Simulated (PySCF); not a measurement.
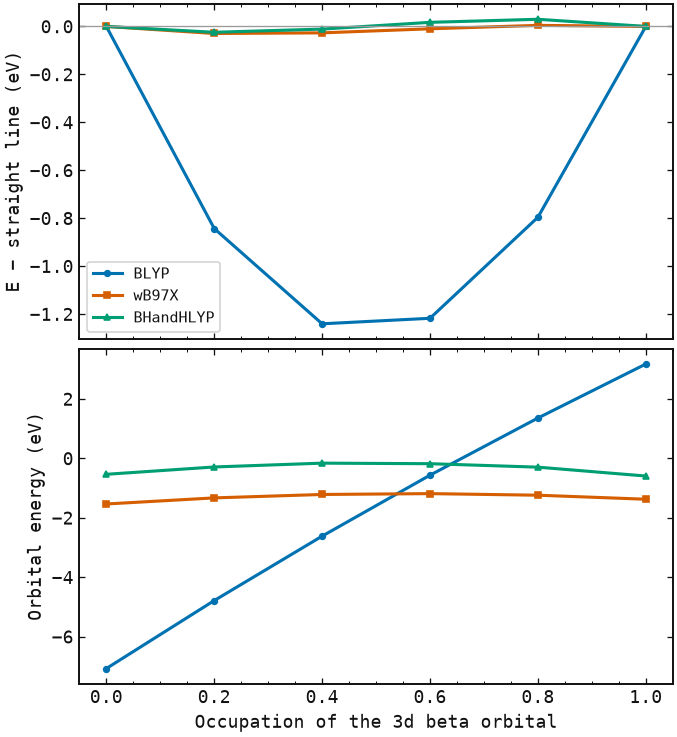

One 3d beta orbital of Ni⁻ ([Ar] 3d⁹ 4s²) is emptied in steps. The plot gives the energy less the straight line between the integer ends; the lower panel gives the orbital energy. PySCF, def2-TZVPPD, non-relativistic, unrestricted single determinants, no spin-orbit coupling.

Question: Describe the curvature of each method.

Answer: BLYP: convex (delocalisation error), largest departure −1.2 eV, removal energy 1.705 eV, orbital energy from 3.18 eV when full to −7.07 eV when empty; wB97X: S-shaped, convex at low filling and concave at high, largest departure −0.029 eV, removal energy 1.279 eV, orbital energy from −1.38 eV when full to −1.54 eV when empty; BHandHLYP: S-shaped, convex at low filling and concave at high, largest departure 0.030 eV, removal energy 0.2821 eV, orbital energy from −0.595 eV when full to −0.537 eV when empty. The measured removal energy is 1.156 eV. The exact energy is a straight line between whole electron numbers.

Cost: 3 timed runs behind this took 8.3 to 16 s of wall time each, on one thread of Arm Neoverse V2. The hosts were shared with other jobs.
